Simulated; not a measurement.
# Simulated STM of Cu(111)-(2x1)-Au surface alloy

Aim: Tersoff-Hamann images and vacuum spectra of Cu(111)-(2x1)-Au surface alloy.

Calculated with an electronic-structure code; plane-wave DFT, PBE, built-in PAW, in the first sound run; inputs show where later runs differ.

## 1. The structure

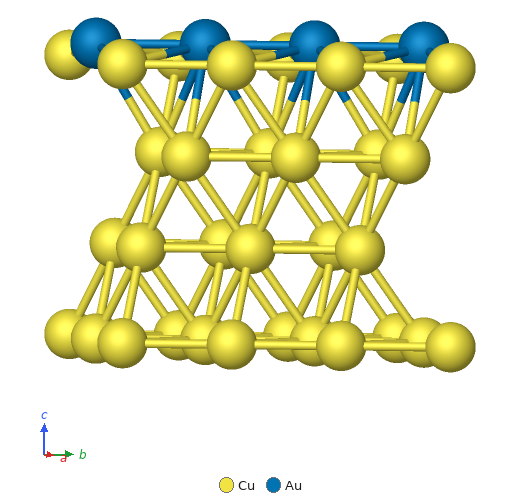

Start, viewed from the side, with the c axis up; copper yellow, gold blue. 1×3×1 cells are drawn. Some periodic images of atoms are drawn too.

The cell holds 8 atoms: 7 Cu and 1 Au. Cell: a = 5.105 Å, b = 2.553 Å, c = 23.617 Å, α = 90.0°, β = 90.0°, γ = 60.0°. Vacuum lies along c.

## 2. Relaxing the slab

The structure is relaxed first, because levels and dipoles at a surface follow the positions of the outer atoms.

input.yaml reads:

```yaml
crystal:
  lattice:
    - [5.1053109602, 0.0, 0.0]
    - [1.27632774, 2.2106644929, 0.0]
    - [0.0, 0.0, 23.6167034153]
  atoms:
    - { symbol: Cu, position: [0.0, 0.0, 0.359914754] }
    - { symbol: Cu, position: [0.5, 0.0, 0.359914754] }
    - { symbol: Cu, position: [0.16666667, 0.33333333, 0.4481673113] }
    - { symbol: Cu, position: [0.66666667, 0.33333333, 0.4481673113] }
    - { symbol: Cu, position: [0.33333333, 0.66666667, 0.5364198686] }
    - { symbol: Cu, position: [0.83333333, 0.66666667, 0.5364198686] }
    - { symbol: Cu, position: [0.0, 0.0, 0.6246724259] }
    - { symbol: Au, position: [0.5, 0.0, 0.640085246] }
kpoints:
  mp_grid: { grid: [6, 12, 1] }
hamiltonian:
  xc: pbe
scf:
  occupations: { method: fermi_dirac, width: 0.1 }
  convergence: { dr2_threshold: 1.0e-08 }
efield:
  axis: 3
  dipole_correction: true
  ramp_position: 0.97
  ramp_width: 0.06
relax:
  f_tol: 0.015
  max_steps: 90
  constraints: [{ sites: [0, 1, 2, 3] }]
output:
  write_potential: true
  write_density: true
  volumetric_format: npy
```

The run is started by

```bash
$ dft run input.yaml --threads 4 --pin off --max-ram 6144MiB --backend cpu --events-out ev --progress --plain --runs-dir out
```

Numbers of over 12 decimals in the logs are rounded to 6 here.

Log:

```text
Engine: dft, aarch64-unknown-linux-gnu
Pseudopotentials: kind: paw
Pseudopotential: Cu, paw, valence charge 19, recommended cutoff 420 eV (normal), Cu.paw
Pseudopotential: Au, paw, valence charge 19, recommended cutoff 420 eV (normal), Au.paw
Functional definition: PBE
  parameter kappa = 0.804
  parameter beta = 0.066725
  exchange = pbe_x(kappa = kappa, mu = beta*pi^2/3)
  correlation = pbe_c(beta = beta)
Crystal: 8 atoms, lattice volume = 266.541 Å³
Basis set: ecut = 420 eV, 5261 PW (Γ), exchange–correlation on 72×36×320 points (8 copies of the dense FFT grid, shifted against one another)
Bands: 92, of which v1, the nominal top of the filled ones, is band 76 counted from 1 (75 counted from 0)
Symmetry: 2 space group operations
Space group: Pm (ITA 6), of the structure as read, at distance tolerance 6.4e-5 Å
k-points: 25 of 72 (time reversal used)
Non-local potential: Cu, projectors of the file, l = 0: 3, l = 1: 2, l = 2: 3, l = 3: 1
Non-local potential: Au, projectors of the file, l = 0: 3, l = 1: 2, l = 2: 2, l = 3: 1
PAW form: soft (Blöchl's): semilocal exchange-correlation on the pseudo side does not see the compensation charge
PAW one-centre angular grid: Cu, 590 points (default); XC on 64 Gauss nodes
PAW one-centre angular grid: Au, 590 points (default); XC on 64 Gauss nodes
Initial density: superposition of atomic densities (neutral atoms: chi_scale 0, normalization atom), corrected by the library's trained network
Initial wavefunctions: pseudopotential atomic-orbital guess
Functional: x = pbe(κ = 0.804, μ = 0.219515), c = pbe(β = 0.066725)
SCF iter   1: F=—  HF=-59523.903487 eV  |F-HF|=—  |Δ(HF+E_count)|=         —  Δρ=2.74e-3  dr2=1.81e-1  ethr=1.77e-3  p=-0.014 e·Å  D=-9.26e-3 V/Å  ΔV_dip=0.22 eV  dr2_dipole=6.28e-2  V_vac-E_F(+/−)=4.86/4.64 eV  ⟨swp⟩=7.3  Hψ=9676  notcnv=0  defer=101
efield: sawtooth ramp at fractional position 0.9700 (set: `efield.ramp_position`, or a place that a band, a saddle search or an elastic batch's reference lends), width 0.0600; the density the first Hamiltonian is built on has a dipole p = -0.014 e·Å; the dipole correction subtracts the counter field D = -9.26e-3 V/Å, which shifts the + side's vacuum level by +0.22 eV against the − side's; the planar-averaged density in the ramp window peaks in size at 5.7e-5 e/Å³
preconditioner: auto → LDOS  [metal: Δε(μ)=0.144 eV  Ē_g=8.708 eV  σ=0.100 eV  W_gap=0.32  n_scr=54 (ndim 8)  ℏωp=21.3 eV  f_vac=0.591  D(μ)=2.70/eV (n_scr^D=10)  β→1.0]
SCF iter   2: F=—  HF=-59523.917411 eV  |F-HF|=—  |Δ(HF+E_count)|=   1.39e-2  Δρ=3.63e-3  dr2=5.64e-2  ethr=1.19e-4  p=-0.015 e·Å  D=-9.93e-3 V/Å  ΔV_dip=0.23 eV  dr2_dipole=9.46e-3  V_vac-E_F(+/−)=5.04/4.81 eV  ⟨swp⟩=2.6  Hψ=3943  notcnv=0  defer=137
SCF iter   3: F=—  HF=-59523.911109 eV  |F-HF|=—  |Δ(HF+E_count)|=   6.30e-3  Δρ=9.96e-4  dr2=3.48e-3  ethr=3.71e-5  p=-0.015 e·Å  D=-1.02e-2 V/Å  ΔV_dip=0.24 eV  dr2_dipole=9.01e-4  V_vac-E_F(+/−)=5.01/4.77 eV  ⟨swp⟩=2.0  Hψ=3338  notcnv=0  defer=137
SCF iter   4: F=—  HF=-59523.911053 eV  |F-HF|=—  |Δ(HF+E_count)|=   5.64e-5  Δρ=8.16e-4  dr2=1.62e-3  ethr=2.29e-6  p=-0.016 e·Å  D=-1.08e-2 V/Å  ΔV_dip=0.25 eV  dr2_dipole=4.29e-5  V_vac-E_F(+/−)=5.00/4.75 eV  ⟨swp⟩=3.3  Hψ=4318  notcnv=0  defer=137
SCF iter   5: F=—  HF=-59523.910965 eV  |F-HF|=—  |Δ(HF+E_count)|=   8.84e-5  Δρ=2.77e-4  dr2=1.77e-4  ethr=1.07e-6  p=-0.016 e·Å  D=-1.11e-2 V/Å  ΔV_dip=0.26 eV  dr2_dipole=6.74e-6  V_vac-E_F(+/−)=5.02/4.76 eV  ⟨swp⟩=2.0  Hψ=2861  notcnv=0  defer=137
SCF iter   6: F=—  HF=-59523.910971 eV  |F-HF|=—  |Δ(HF+E_count)|=   6.31e-6  Δρ=8.59e-5  dr2=1.75e-5  ethr=1.16e-7  p=-0.016 e·Å  D=-1.12e-2 V/Å  ΔV_dip=0.26 eV  dr2_dipole=1.69e-7  V_vac-E_F(+/−)=5.02/4.76 eV  ⟨swp⟩=2.0  Hψ=3141  notcnv=0  defer=137
SCF iter   7: F=—  HF=-59523.910987 eV  |F-HF|=—  |Δ(HF+E_count)|=   1.64e-5  Δρ=3.37e-5  dr2=2.00e-6  ethr=1.15e-8  p=-0.016 e·Å  D=-1.12e-2 V/Å  ΔV_dip=0.26 eV  dr2_dipole=5.96e-11  V_vac-E_F(+/−)=5.03/4.76 eV  ⟨swp⟩=2.1  Hψ=3409  notcnv=0  defer=137
SCF iter   8: F=—  HF=-59523.911059 eV  |F-HF|=—  |Δ(HF+E_count)|=   7.13e-5  Δρ=1.61e-5  dr2=5.82e-7  ethr=1.32e-9  p=-0.016 e·Å  D=-1.12e-2 V/Å  ΔV_dip=0.26 eV  dr2_dipole=1.34e-8  V_vac-E_F(+/−)=5.03/4.76 eV  ⟨swp⟩=2.6  Hψ=3748  notcnv=0  defer=134
SCF iter   9: F=—  HF=-59523.911061 eV  |F-HF|=—  |Δ(HF+E_count)|=   2.02e-6  Δρ=7.17e-6  dr2=1.11e-7  ethr=3.83e-10  p=-0.016 e·Å  D=-1.11e-2 V/Å  ΔV_dip=0.26 eV  dr2_dipole=1.57e-8  V_vac-E_F(+/−)=5.03/4.76 eV  ⟨swp⟩=2.0  Hψ=3174  notcnv=0  defer=134
SCF iter  10: F=—  HF=-59523.911061 eV  |F-HF|=—  |Δ(HF+E_count)|=   5.00e-7  Δρ=2.21e-6  dr2=1.37e-8  ethr=7.32e-11  p=-0.016 e·Å  D=-1.11e-2 V/Å  ΔV_dip=0.26 eV  dr2_dipole=1.46e-9  V_vac-E_F(+/−)=5.03/4.76 eV  ⟨swp⟩=2.1  Hψ=3217  notcnv=0  defer=134
SCF iter  11: F=-59523.911061 eV  HF=-59523.911061 eV  |F-HF|=1.53e-8  |Δ(HF+E_count)|=   4.42e-8  Δρ=1.76e-6  dr2=6.10e-9  ethr=6.58e-12  p=-0.016 e·Å  D=-1.11e-2 V/Å  ΔV_dip=0.26 eV  dr2_dipole=6.78e-10  V_vac-E_F(+/−)=5.03/4.76 eV  ⟨swp⟩=9.9  Hψ=15617  notcnv=0
SCF 1 converged in 11 iterations: F = -59523.911061 eV  dr2 = 6.10e-9
  greatest PAW one-centre occupation: 1.000 electrons in one spin orbital (limit 2), on the Au atom at site 7 (counted from 0), in its partial waves of l = 0
relax step   1: F+E_penalty+E_count = -59523.91106112 eV  Δ(F+E_penalty+E_count) = +0.000e0 eV  max|allowed force component| = 9.421e-2 eV/Å  Δτ_max = 0.0000 Å  (11 SCF iters, accepted)
Initial density: handed on by an earlier stage of this run
Initial wavefunctions: those handed on with the density
iter 1 solved again at ethr=1.73e-6 eV; its pass at ethr=3.10e-3 eV (dr2=2.63e-3 eV) is discarded
SCF iter   1: F=—  HF=-59523.913890 eV  |F-HF|=—  |Δ(HF+E_count)|=         —  Δρ=8.86e-4  dr2=2.30e-3  ethr=1.73e-6  p=-0.016 e·Å  D=-1.11e-2 V/Å  ΔV_dip=0.26 eV  dr2_dipole=1.18e-4  V_vac-E_F(+/−)=5.03/4.76 eV  ⟨swp⟩=2.9  Hψ=7307  notcnv=0  defer=145
efield: sawtooth ramp at fractional position 0.9700 (set: `efield.ramp_position`, or a place that a band, a saddle search or an elastic batch's reference lends), width 0.0600; the density the first Hamiltonian is built on has a dipole p = -0.016 e·Å; the dipole correction subtracts the counter field D = -1.11e-2 V/Å, which shifts the + side's vacuum level by +0.26 eV against the − side's; the planar-averaged density in the ramp window peaks in size at 3.1e-5 e/Å³
preconditioner: auto → LDOS  [metal: Δε(μ)=0.163 eV  Ē_g=8.789 eV  σ=0.100 eV  W_gap=0.35  n_scr=54 (ndim 8)  ℏωp=21.3 eV  f_vac=0.592  D(μ)=2.64/eV (n_scr^D=10)  β→1.0]
[...]
SCF iter   9: F=-59523.913356 eV  HF=-59523.913356 eV  |F-HF|=9.94e-9  |Δ(HF+E_count)|=   3.14e-8  Δρ=1.23e-6  dr2=3.35e-9  ethr=6.58e-12  p=-0.016 e·Å  D=-1.07e-2 V/Å  ΔV_dip=0.25 eV  dr2_dipole=2.62e-11  V_vac-E_F(+/−)=5.02/4.77 eV  ⟨swp⟩=9.2  Hψ=14839  notcnv=0
SCF 2 converged in 9 iterations: F = -59523.913356 eV  dr2 = 3.35e-9
relax step   2: F+E_penalty+E_count = -59523.91335601 eV  Δ(F+E_penalty+E_count) = -2.295e-3 eV  max|allowed force component| = 7.602e-2 eV/Å  Δτ_max = 0.0258 Å  (9 SCF iters, accepted)
SCF iter   1: F=—  HF=-59523.917098 eV  |F-HF|=—  |Δ(HF+E_count)|=         —  Δρ=1.58e-3  dr2=7.58e-3  ethr=3.84e-5  p=-0.016 e·Å  D=-1.07e-2 V/Å  ΔV_dip=0.25 eV  dr2_dipole=7.99e-4  V_vac-E_F(+/−)=5.01/4.76 eV  ⟨swp⟩=4.4  Hψ=5635  notcnv=0  defer=145
efield: sawtooth ramp at fractional position 0.9700 (set: `efield.ramp_position`, or a place that a band, a saddle search or an elastic batch's reference lends), width 0.0600; the density the first Hamiltonian is built on has a dipole p = -0.016 e·Å; the dipole correction subtracts the counter field D = -1.07e-2 V/Å, which shifts the + side's vacuum level by +0.25 eV against the − side's; the planar-averaged density in the ramp window peaks in size at 3.2e-5 e/Å³
preconditioner: auto → LDOS  [metal: Δε(μ)=0.171 eV  Ē_g=8.802 eV  σ=0.100 eV  W_gap=0.36  n_scr=54 (ndim 8)  ℏωp=21.3 eV  f_vac=0.593  D(μ)=2.64/eV (n_scr^D=10)  β→1.0]
SCF iter   2: F=—  HF=-59523.917778 eV  |F-HF|=—  |Δ(HF+E_count)|=   6.79e-4  Δρ=1.53e-3  dr2=1.04e-2  ethr=4.99e-6  p=-0.016 e·Å  D=-1.09e-2 V/Å  ΔV_dip=0.26 eV  dr2_dipole=7.32e-5  V_vac-E_F(+/−)=5.03/4.77 eV  ⟨swp⟩=3.0  Hψ=4533  notcnv=0  defer=145
SCF iter   3: F=—  HF=-59523.915490 eV  |F-HF|=—  |Δ(HF+E_count)|=   2.29e-3  Δρ=6.01e-4  dr2=7.21e-4  ethr=4.99e-6  p=-0.014 e·Å  D=-9.79e-3 V/Å  ΔV_dip=0.23 eV  dr2_dipole=7.28e-5  V_vac-E_F(+/−)=5.00/4.77 eV  ⟨swp⟩=2.1  Hψ=3464  notcnv=0  defer=145
SCF iter   4: F=—  HF=-59523.915373 eV  |F-HF|=—  |Δ(HF+E_count)|=   1.17e-4  Δρ=3.07e-4  dr2=1.45e-4  ethr=4.74e-7  p=-0.015 e·Å  D=-9.87e-3 V/Å  ΔV_dip=0.23 eV  dr2_dipole=1.42e-6  V_vac-E_F(+/−)=5.00/4.76 eV  ⟨swp⟩=3.2  Hψ=4396  notcnv=0  defer=145
SCF iter   5: F=—  HF=-59523.915344 eV  |F-HF|=—  |Δ(HF+E_count)|=   2.94e-5  Δρ=6.06e-5  dr2=5.88e-6  ethr=9.52e-8  p=-0.015 e·Å  D=-9.96e-3 V/Å  ΔV_dip=0.24 eV  dr2_dipole=1.93e-7  V_vac-E_F(+/−)=5.00/4.76 eV  ⟨swp⟩=2.1  Hψ=3187  notcnv=0  defer=145
SCF iter   6: F=—  HF=-59523.915427 eV  |F-HF|=—  |Δ(HF+E_count)|=   8.33e-5  Δρ=3.32e-5  dr2=1.93e-6  ethr=3.87e-9  p=-0.015 e·Å  D=-9.94e-3 V/Å  ΔV_dip=0.23 eV  dr2_dipole=1.65e-7  V_vac-E_F(+/−)=5.00/4.76 eV  ⟨swp⟩=2.8  Hψ=4292  notcnv=0  defer=145
SCF iter   7: F=—  HF=-59523.915427 eV  |F-HF|=—  |Δ(HF+E_count)|=   6.43e-8  Δρ=1.08e-5  dr2=4.53e-7  ethr=1.27e-9  p=-0.015 e·Å  D=-9.92e-3 V/Å  ΔV_dip=0.23 eV  dr2_dipole=1.08e-7  V_vac-E_F(+/−)=5.00/4.76 eV  ⟨swp⟩=2.1  Hψ=3171  notcnv=0  defer=145
SCF iter   8: F=—  HF=-59523.915428 eV  |F-HF|=—  |Δ(HF+E_count)|=   3.94e-7  Δρ=5.90e-6  dr2=8.12e-8  ethr=2.98e-10  p=-0.015 e·Å  D=-9.91e-3 V/Å  ΔV_dip=0.23 eV  dr2_dipole=2.07e-9  V_vac-E_F(+/−)=5.00/4.76 eV  ⟨swp⟩=2.3  Hψ=3209  notcnv=0  defer=145
SCF iter   9: F=—  HF=-59523.915428 eV  |F-HF|=—  |Δ(HF+E_count)|=   6.16e-8  Δρ=1.67e-6  dr2=2.03e-8  ethr=5.34e-11  p=-0.015 e·Å  D=-9.91e-3 V/Å  ΔV_dip=0.23 eV  dr2_dipole=6.43e-9  V_vac-E_F(+/−)=5.00/4.76 eV  ⟨swp⟩=2.0  Hψ=3191  notcnv=0  defer=145
SCF iter  10: F=-59523.915428 eV  HF=-59523.915428 eV  |F-HF|=1.89e-8  |Δ(HF+E_count)|=   2.05e-8  Δρ=1.26e-6  dr2=4.41e-9  ethr=6.58e-12  p=-0.015 e·Å  D=-9.91e-3 V/Å  ΔV_dip=0.23 eV  dr2_dipole=2.89e-10  V_vac-E_F(+/−)=5.00/4.76 eV  ⟨swp⟩=9.2  Hψ=14662  notcnv=0
SCF 3 converged in 10 iterations: F = -59523.915428 eV  dr2 = 4.41e-9
relax step   3: F+E_penalty+E_count = -59523.91542783 eV  Δ(F+E_penalty+E_count) = -2.072e-3 eV  max|allowed force component| = 1.472e-2 eV/Å  Δτ_max = 0.0376 Å  (10 SCF iters, accepted)
NSCF: frozen V_eff on 25 k-points
the band table was solved once a step of the walk had ended and its energy, with any forces and stress, was formed, with the checks that follow a solve (12660 applications of the Hamiltonian). They found nothing against the state; the energy, forces and stress were not computed again (output.eigenvalues in the input reference)
WARN: The input density's exchange-correlation potential varies sharply where the density is thin. Do not read a vacuum level from v_tot or v_xc, or from such a field of the output density. On a cell that repeats whose density bears no net charge and no dipole along the vacuum's axis use v_es (v_loc + v_h of the components); under efield.dipole_correction with no amplitude use v_es + v_field, which holds any external [...]
SCF converged after 10 iterations
Free energy (F): -59523.915428 eV
Harris-Foulkes:  -59523.915428 eV  (|F-HF|=1.89e-8)
Internal energy: -59523.828673 eV  (E = F + TS)
E sigma→0 (E₀):  -59523.872050 eV
Entropy (-TS):   -0.086755 eV (-10.844 meV/atom)
Fermi energy:    3.513657 eV
Dipole field:    D = -0.009931 V/Å  (p = -0.014629 e·Å, saw-weighted, corrected)
Work function:   Φ+ = 4.9989 eV   Φ− = 4.7644 eV
Levels:          The Fermi level and band energies are counted from a zero that moves with the ramp; work functions are not
--- Per-component energies (eV) ---
  E_band       = -4800.200650
  E_kinetic    = 2705.214409
  E_local      = -335921.746811  (includes V_loc(G=0)·N_el)
  E_nonlocal   = 2811.192897
  E_hartree    = 165113.154433
  E_xc         = -852.652076
  E_vxc        = -1081.030892  (∫ρ·V_xc dr)
  E_paw        = -21355.002393  (= ΣΔE_a)
  E_vpaw       = -3539.911624  (= ΣTr[D̂ρ^β])
  E_aug_tail   = 0.003377  (compensation charges beyond the density's cutoff)
  E_efield     = 0.000073  (sawtooth field / dipole correction)
  E_vefield    = -0.219935  (∫n·V_field dr)
  E_ewald      = 127976.007418
  E_smearing   = -0.086755  (= −TS)
  E_closure    = 0.000000  (closes the sum)
  Σ components = -59523.915428   (vs F -59523.915428, Δ=0.00e0)
--- Forces (eV/Å), atoms counted from 1 ---
  atom   1  Cu    -0.00210138     0.00121323     0.04449846
  atom   2  Cu     0.00160795    -0.00092835     0.01952632
  atom   3  Cu     0.02092772    -0.01208263    -0.03204095
  atom   4  Cu    -0.02021540     0.01167137    -0.04571999
  atom   5  Cu    -0.01050422     0.00606461    -0.01111057
  atom   6  Cu     0.00909135    -0.00524889     0.00866806
  atom   7  Cu     0.00011655    -0.00006729     0.01472198
  atom   8  Au     0.00107686    -0.00062172     0.00146790
  max |Σ_I F_I| component: 1.12e-5 eV/Å
--- Band table (eV; the first three rows and the last of 25) ---
  k-point 0: bands = [... 72 lower, 2.0088, 2.0798, 2.1670, 2.2759, 3.0610, 3.3596, 4.3255, 4.8698, ... 12 higher]
  k-point 1: bands = [... 72 lower, 1.9015, 2.0027, 2.0507, 2.5959, 3.3892, 3.7023, 4.1757, 5.1472, ... 12 higher]
  k-point 2: bands = [... 72 lower, 1.9282, 1.9450, 2.0179, 3.3108, 3.4753, 4.2003, 4.9092, 5.4893, ... 12 higher]
  k-point 24: bands = [... 72 lower, 3.4081, 3.5005, 4.0549, 4.4784, 5.3326, 5.9433, 7.5334, 7.8085, ... 12 higher]
--- Relaxed structure (3 steps of the walk, 3 accepted, 0 SCFs on fresh bases) ---
  F+E_penalty+E_count = -59523.91542783 eV   max|allowed force component| = 1.472e-2 eV/Å
  atoms:
    - { symbol: Cu, position: [0.0, 0.0, 0.359914754] }
    - { symbol: Cu, position: [0.500000, 0, 0.359914754] }
    - { symbol: Cu, position: [0.166667, 0.333333, 0.4481673113] }
    - { symbol: Cu, position: [0.666667, 0.333333, 0.4481673113] }
    - { symbol: Cu, position: [0.333208, 0.666792, 0.536131] }
    - { symbol: Cu, position: [0.833682, 0.666318, 0.535656] }
    - { symbol: Cu, position: [-0.000498795, 0.000498795, 0.625261] }
    - { symbol: Au, position: [0.499677, 0.000322544, 0.637403] }
```

Elapsed: 61 s, on 4 threads of Arm Neoverse V1, shared host; peak memory 1 GiB.

Relaxation path:

```
step  energy less that of the first step (eV)  largest force component (eV/Å)
   1                                   0.0000                          0.0942
   2                                  -0.0023                          0.0760
   3                                  -0.0044                          0.0147
```

The run keeps the 2 symmetry operations that it works with, so distortions that break them were not tested.

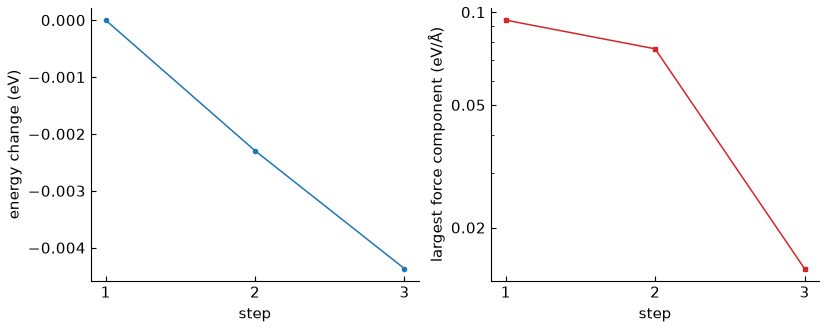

Energy and largest force along the relaxation.

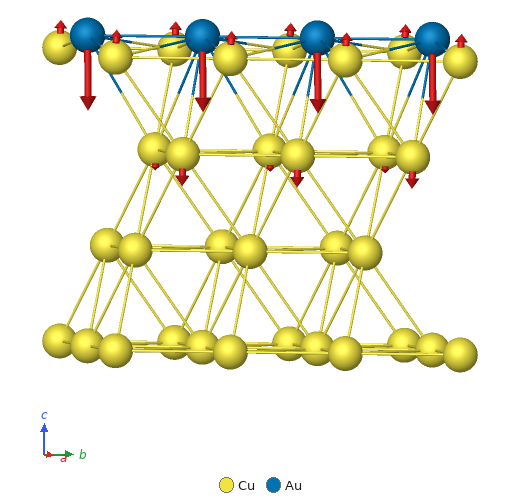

Displacements in the relaxation, exaggerated; the longest in the cell stands for 0.06 Å. 1×3×1 cells are drawn. Some periodic images of atoms are drawn too.

The atoms that moved most (Å):

```
atom      dx      dy      dz  length
 Au8  -0.001   0.001  -0.063   0.063
 Cu6   0.001  -0.001  -0.018   0.018
 Cu7  -0.002   0.001   0.014   0.014
 Cu5   0.000   0.000  -0.007   0.007
```

This step gave:

| Quantity | Value |
| --- | --- |
| energy at zero smearing | -59523.8721 eV |
| work function, upper face | 4.999 eV |
| work function, lower face | 4.764 eV |
| dipole along the normal | -0.01463 e·Å |
| step between the vacuum levels | 0.2345 eV |

The relaxation took 3 steps and lowered the energy by 0.0044 eV; the largest force on the free atoms ends at 0.015 eV/Å.

The work function of the upper face is 5.00 eV.

(Part 1 of 3 ends here.)

[Logs are printed without paths, hosts, clocks, repeated set-up lines and the standing remarks that a program may print on its own settings, such as how far it seeks lower states.]

[Hosts, paths, dates, database ids (printed as entryN), source tags and the programs' standing remarks are cut or masked in the printed files.]
